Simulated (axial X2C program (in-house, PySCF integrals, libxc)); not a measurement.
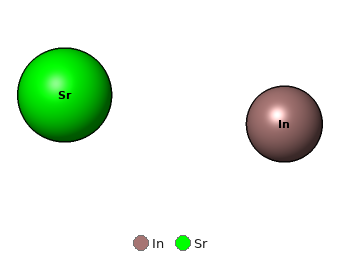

**Figure 1.** The molecule at the reference distance of 3.448 Å.

**InSr: relativistic diatomic calculation**

System: InSr, single determinant with Ω = 1/2.
Method: PBE0, two-component X2C with atomic mean-field Coulomb and Gaunt terms, In dyall-cv3z, Sr dyall-cv3z (cores contracted) (axial X2C program (in-house, PySCF integrals, libxc)).

**Input**
```
{"zs": [49, 38], "q": 0, "bas": ["dyall-cv3z", "dyall-cv3z"], "levels": ["PBE0", "HF", "M06"], "cc": true, "r0": 3.27, "thr": -1.0, "nmax": 90, "npts": 10, "nst": 2, "ntry": 6}
```

The line is the task of a batch: nuclear charges, charge, bases, the levels to run, a first guess of the distance and further settings. This report covers PBE0 with spin-orbit coupling. The log is that of the reference distance 3.448 Å, started from orbitals converged before.

Hardware: 1 thread of Arm Neoverse N1, 98 GiB of memory available, shared host.

The run was one of a batch that the task file lists, launched with:
```bash
python <driver script> task.json out
```

**Log**
```
two-component X2C + atomic mean field  PBE0
basis functions 262  fitting functions 1333  grid points 5807
iter        total energy     max residual
   1      -9056.013950886     4.38e-05
   2      -9056.013950929     3.97e-05
   3      -9056.013950982     3.22e-05
   4      -9056.013951016     1.77e-05
   5      -9056.013951024     1.08e-05
converged
one-electron -13053.86316755  Coulomb 3983.13630422  exact exchange -65.60764331  xc functional -200.83977476  nuclear repulsion 285.76797179  atomic mean-field constant -4.60764142
```

**The points of the curve**

```
R (Å)   E (hartree)  dipole (D; origin at the first atom, positive when the second is positive)  highest filled (eV)  lowest empty (eV)
3.241  −9056.012643                                                                        2.60                −3.72              −2.20
3.345  −9056.013704                                                                        2.66                −3.66              −2.14
3.448  −9056.013951                                                                        2.69                −3.60              −2.09
3.569  −9056.013500                                                                        2.70                −3.54              −2.04
3.689  −9056.012527                                                                        2.67                −3.50              −2.00
```

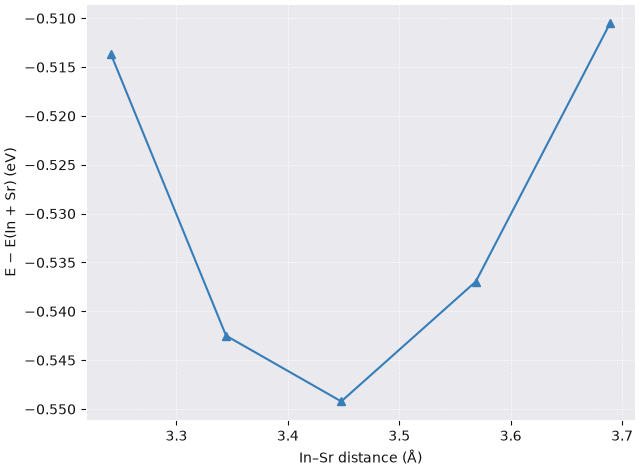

**Figure 2.** Energy at 5 bond lengths, for one set of occupations held fixed; the line joins the points. A polynomial of degree 3 through 5 points gives rₑ = 3.433 Å, ωₑ = 92.23 cm⁻¹ and Bₑ = 0.02871 cm⁻¹. The minimum lies 0.55 eV below In + Sr, each computed as one determinant at the same level.

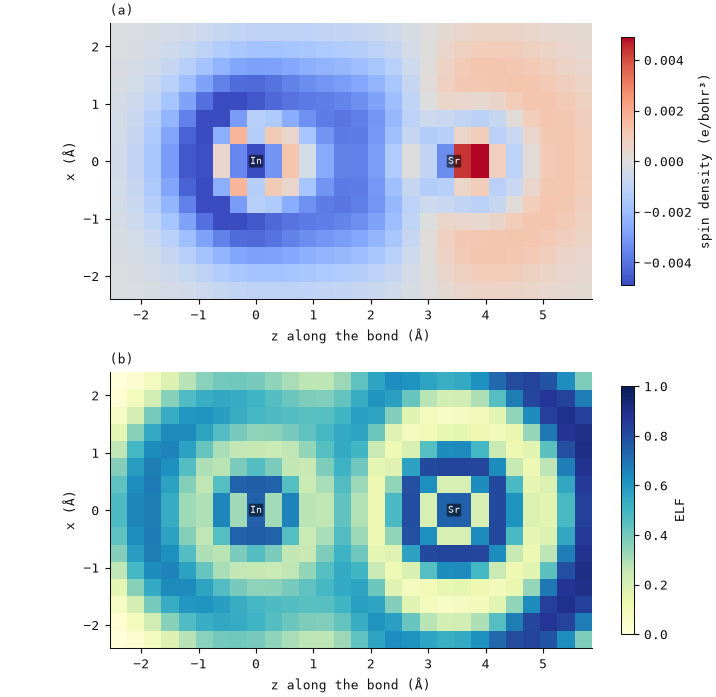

**Figure 3.** (a) spin density; (b) electron localisation function, in a plane that holds the axis, at 3.45 Å, on points 0.3 Å apart (one half computed, the other mirrored); the structure near the nuclei is finer than these points.

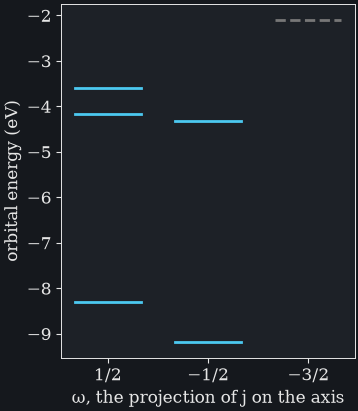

**Figure 4.** Orbital energies near the frontier at 3.45 Å, filled (solid) and empty (dashed). The highest filled spinor (1/2; 74 % In p, 11 % Sr d) lies at −3.60 eV, the lowest empty one (−3/2; 70 % In p, 15 % Sr p) at −2.09 eV.

**Key numbers**

```tsv
quantity	value
outcome	converged
bond length rₑ	3.433 Å
ωₑ	92.23 cm⁻¹
energy at the minimum	−9056.01395 hartree
depth below the fragments	0.55 eV
wall time	23 s
peak memory	0.67 GiB
```

**Notes**

Limits: 5 of the 10 points asked for were kept.
